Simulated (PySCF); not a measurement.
# Frequency calculation of BNH4

The run: frequency calculation of BNH4. Method and program: RKS PBE0-D4/def2-TZVP, density fitting (PySCF 2.14.0).

The geometry comes from this level: PBE0-D4/def2-TZVP.

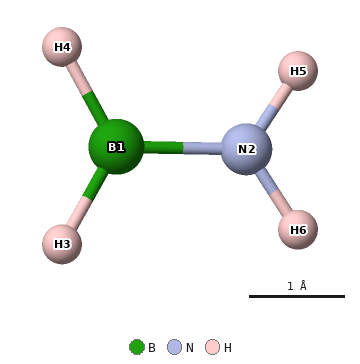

Fig. 1: The input geometry (ball-and-stick view, seen at a tilt; atoms are numbered from 1 in the order of the input). Bond lengths as drawn: B–H 1.20 Å, B–N 1.38 Å and H–N 1.01 Å.

Results in brief:

- outcome: converged
- total energy: −2230.3661 eV
- hardware: 4 threads of INTEL XEON PLATINUM @ 2.10GHz, 23 GiB of memory available, shared host
- wall time: 23 s (CPU time 78 s)
- peak memory: 1.2 GiB

The input:
```python
import json, numpy as np
from pyscf import gto, scf, dft, mp, cc
EV, BOHR = 27.211386245988, 0.529177210903
mol = gto.M(atom="""
B 0.006435 0.476718 -1.517309
N 1.378161 0.667187 -1.526570
H -0.433723 -0.589129 -1.838413
H -0.703161 1.382897 -1.188277
H 1.815951 1.535418 -1.269126
H 2.032406 -0.049298 -1.791808
""", basis="def2-tzvp", charge=0, spin=0, max_memory=7225, verbose=0)
def mean_field(mol, dm=None):
    mf = dft.RKS(mol, xc="pbe0").density_fit()
    mf.conv_tol = 1e-9; mf.grids.level = 4
    mf.kernel(dm0=dm)
    if not mf.converged: mf = mf.newton().run(mf.mo_coeff, mf.mo_occ)
    assert mf.converged
    return mf
def d4(mol):
    from pyscf.dispersion.dftd4 import DFTD4Dispersion
    real = gto.M(atom=[(mol.atom_pure_symbol(i), mol.atom_coord(i)) for i in range(6)], unit='B', charge=mol.charge, spin=None, basis='def2-svp', verbose=0)
    r = DFTD4Dispersion(real, xc="pbe0", atm=True).get_dispersion(grad=True); return r["energy"], r["gradient"]
def energy_and_gradient(mol, dm=None):
    mf = mean_field(mol, dm); e, g = d4(mol)
    return mf, (mf.e_tot + e) * EV, (mf.nuc_grad_method().kernel()[:6] + g) * EV / BOHR
out = {}
from pyscf.hessian import thermo
mf = mean_field(mol); n = mol.natm; h = mf.Hessian().kernel(); x0 = mol.atom_coords()
for i in range(n):
    for a in range(3):
        g = []
        for s in (1, -1):
            x = x0.copy(); x[i, a] += s * 0.005; g.append(d4(mol.set_geom_(x, unit='B', inplace=False))[1])
        h[i, :, a, :] += (g[0] - g[1]) / 0.01
for i in range(n): h[i, i] -= h[i].sum(0)  # translational sum rule: the analytic Hessian lacks the grid's response
w = thermo.harmonic_analysis(mol, h, imaginary_freq=False)['freq_wavenumber']; r = w[w > 0] * 1.239842e-4; T = [298.15, 498.15, 698.15, 898.15]
print("Vibrations: " + " ".join(f"{a:.2f}" for a in w) + f" cm⁻¹, zero-point energy {r.sum() / 2:.6f} eV")
A = [r.sum() / 2 + 8.617333e-5 * t * np.log(1 - np.exp(-r / 8.617333e-5 / t)).sum() for t in T]
out.update(energy=(mf.e_tot + d4(mol)[0]) * EV, converged=True, hessian=(h.transpose(0, 2, 1, 3).reshape(3 * n, -1) * EV / BOHR**2).round(5).tolist(), temperatures=T, free_energy=A)
out['s2'] = mf.spin_square()[0]; out['nelec'] = mol.nelec
print(f"Total energy {out['energy']:.6f} eV, <S^2> {out['s2']:.4f}")
json.dump(out, open("out.json", "w"), default=float)
```

Launch command:
```bash
OMP_NUM_THREADS=4 python run.py
```

Output:
```
Vibrations: 628.28 742.53 860.34 1010.18 1135.18 1153.31 1372.88 1645.22 2575.60 2657.30 3615.64 3709.58 cm⁻¹, zero-point energy 1.308407 eV
Total energy -2230.366118 eV, <S^2> 0.0000
```

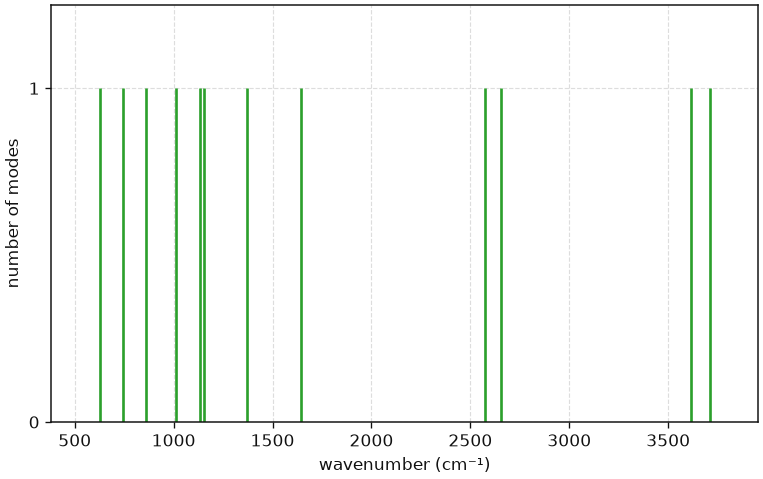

Fig. 2: Harmonic vibrational wavenumbers from the force constants; neighbouring modes closer than 14 cm⁻¹ are counted in one stick. 12 modes from 628 to 3710 cm⁻¹, none imaginary.

Hardware: 4 threads of Intel Xeon Platinum 8581C. The machine was shared with other jobs.
